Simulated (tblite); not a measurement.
**C$_{5}$H$_{12}$AlBS: frequency calculation**

C$_{5}$H$_{12}$AlBS, computed with GFN2-xTB harmonic vibrations, gas phase (tblite 0.8.0).

It belongs to a series of runs on one base structure; here: S inserted into a C-C bond.

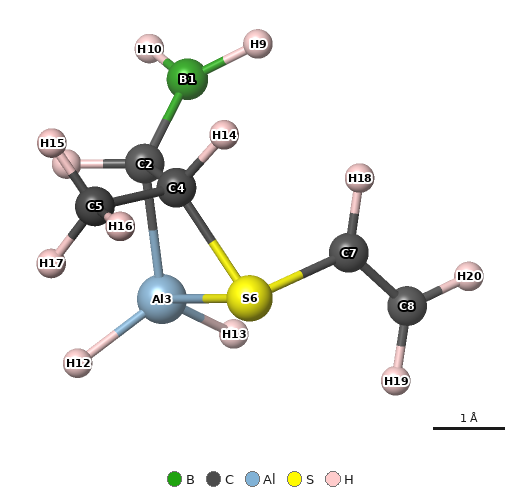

Figure 1. The structure as given in the input (ball-and-stick view, seen at a tilt; atoms are numbered from 1 in the order of the input). Sticks mark near contacts.

## Input
```
{"job": {"kind": "ir", "xc": "GFN2-xTB", "basis": "xTB"}, "charge": 0, "multiplicity": 1}
B     -1.763358    -0.206297     1.343656
C     -1.240038    -0.388079    -0.074984
Al    -0.719709     1.249850    -1.227996
C      0.067977    -1.141260    -0.314620
C     -0.033381    -2.175196    -1.419444
S      1.399342     0.077602    -0.835977
C      1.567753     0.939971     0.696726
C      2.017457     2.180019     0.779721
H     -1.072253    -0.367774     2.280982
H     -2.883738     0.101266     1.509769
H     -2.015933    -0.764122    -0.766299
H     -0.893802     0.931449    -2.745375
H     -0.462812     2.701429    -0.761516
H      0.467705    -1.590863     0.597498
H     -0.763908    -2.934553    -1.144818
H      0.926750    -2.659307    -1.592422
H     -0.353708    -1.695297    -2.345334
H      1.321469     0.344516     1.561992
H      2.277144     2.747987    -0.098131
H      2.151895     2.659337     1.734143
```

The first line tells a small driver script what to run in tblite; the rest is the geometry in Å.

Machine: 1 CPU thread, shared host.

Run as:
```bash
OMP_NUM_THREADS=1 python <driver script> task.json out
```

## Output
```
mode    cm-1     km/mol
  1      57.0      0.11
  2      90.8      1.22
  3      93.4      2.70
  4     139.6      0.81
  5     145.4      1.25
  6     234.4      1.45
  7     254.2      0.61
  8     274.2      6.55
  9     288.6      2.96
 10     329.8      3.25
 11     363.0      2.58
 12     366.2     18.72
 13     381.1      5.69
 14     444.2      8.34
 15     467.2     17.55
 16     526.7      8.07
 17     558.4    129.88
 18     579.2    137.09
 19     651.1    195.74
 20     711.2     14.61
 21     744.0    110.52
 22     750.0    339.78
 23     787.1     13.26
 24     837.0    188.81
 25     859.3     12.61
 26     940.1     18.07
 27     974.8     36.81
 28     998.7      7.45
 29    1020.4      8.57
 30    1066.5     19.64
 31    1085.8     21.80
 32    1114.0     26.36
 33    1182.5     62.11
 34    1197.6     37.00
 35    1227.8      9.60
 36    1259.9     61.98
 37    1308.1     45.88
 38    1371.5      3.21
 39    1400.6     12.12
 40    1478.4      3.68
 41    1483.6      3.65
 42    1644.8     20.49
 43    1703.0    274.68
 44    1775.9    328.35
 45    2582.9    155.29
 46    2614.3    174.92
 47    2797.4     24.46
 48    2934.2     22.23
 49    2996.8     13.40
 50    3019.2     24.73
 51    3022.8     15.94
 52    3075.3      3.27
 53    3099.9      1.56
 54    3132.7     13.78
```

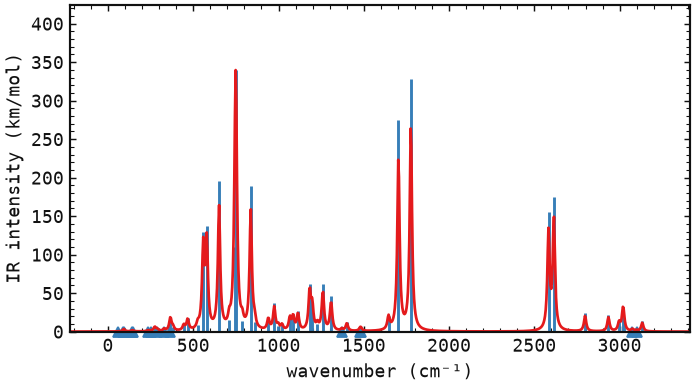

Figure 2. Harmonic infrared spectrum, unscaled: sticks (degenerate modes added up, dark ones marked on the axis) with a Lorentzian envelope of 16 cm⁻¹ full width, scaled to the tallest stick. 54 modes from 57 to 3133 cm⁻¹, none imaginary. The strongest line is at 750 cm⁻¹ (340 km/mol).

## Key numbers

```json
{"quantity": "outcome", "value": "converged"}
{"quantity": "total energy", "value": "−607.8361 eV"}
{"quantity": "zero-point energy", "value": "92.1260 kcal/mol"}
{"quantity": "wall time", "value": "0.76 s"}
{"quantity": "peak memory", "value": "0.18 GiB"}
```

Hardware used: one thread of Arm Neoverse V2. The machine was shared with other jobs.
